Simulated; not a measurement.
# Band structure of 1T-GeBr₂ monolayer in an electric field

1T-GeBr₂ monolayer; a = 4.002 Å in the plane. Computed with PBE (a plane-wave cutoff of 420 eV and 18 × 18 × 1 k-points). The field stands at right angles to the layer. Each panel has its zero at its own valence-band top.

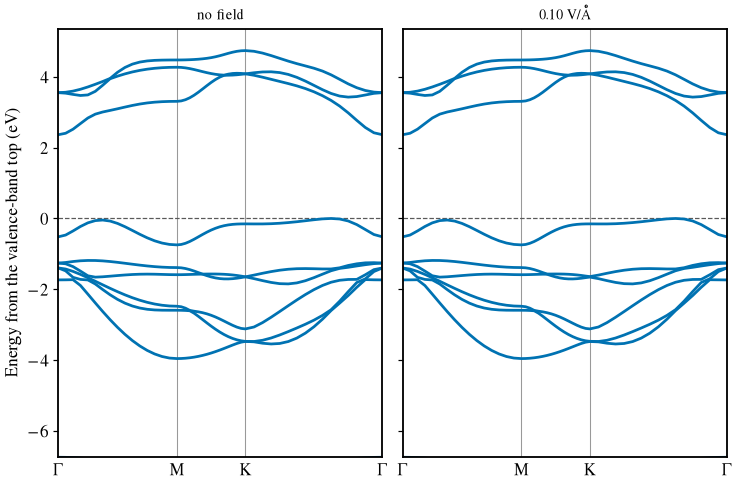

```
   field  gap on the path (eV)  smallest vertical gap (eV)                                     valence top  conduction bottom
no field                  2.36                        2.87  between Γ and K (about 38 % of the way from Γ)                  Γ
0.10 V/Å                  2.36                        2.87  between Γ and K (about 38 % of the way from Γ)                  Γ
```

The gap on this path changes by less than 0.01 eV. PBE as a rule gives too small a gap, so the measured one is probably larger. Spin–orbit coupling isn't included.

Wall times of the underlying runs (PBE-D3(BJ), GeBr2, 3 atoms, k-mesh 18×18×1, cutoff 420 eV), all on 2 threads of Arm Neoverse V2, shared host:

| run | wall time |
| --- | --- |
| SCF, bands and DOS | 14 s |
| SCF and bands | 14 s |
